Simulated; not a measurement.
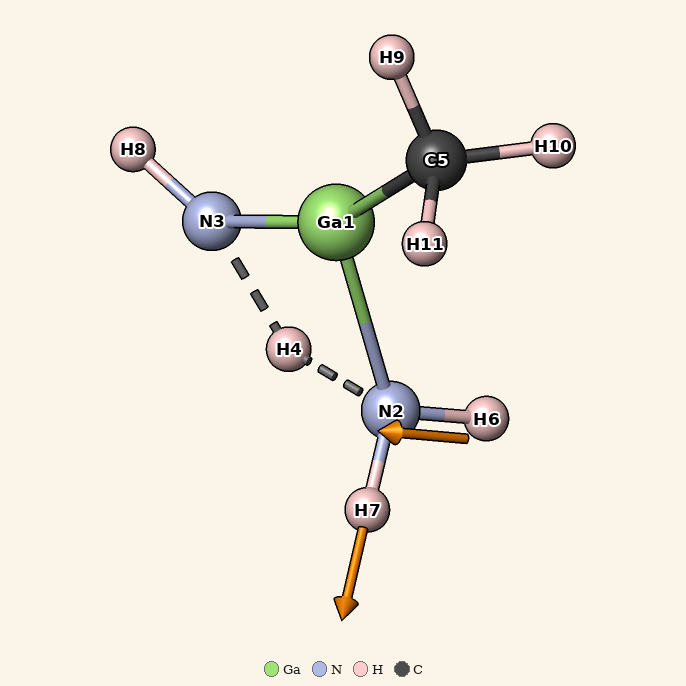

The arrows show one normal mode. Broken sticks mark bonds that form or break. Harmonic vibrations computed with RKS PBE0-D4/def2-TZVP at a stationary point of the same level. It is a saddle point of order 1.

> At what wavenumber does it lie?

3634 cm⁻¹; it is mode 27 of 27 counted from the lowest.

Run time: a run of the PBE0-D4/def2-TZVP vibrational analysis behind this (11 atoms in its input) needed 2.1 min (wall time) on 4 threads of Arm Neoverse V2. The host was shared, so the time is rough. The program was a development build.
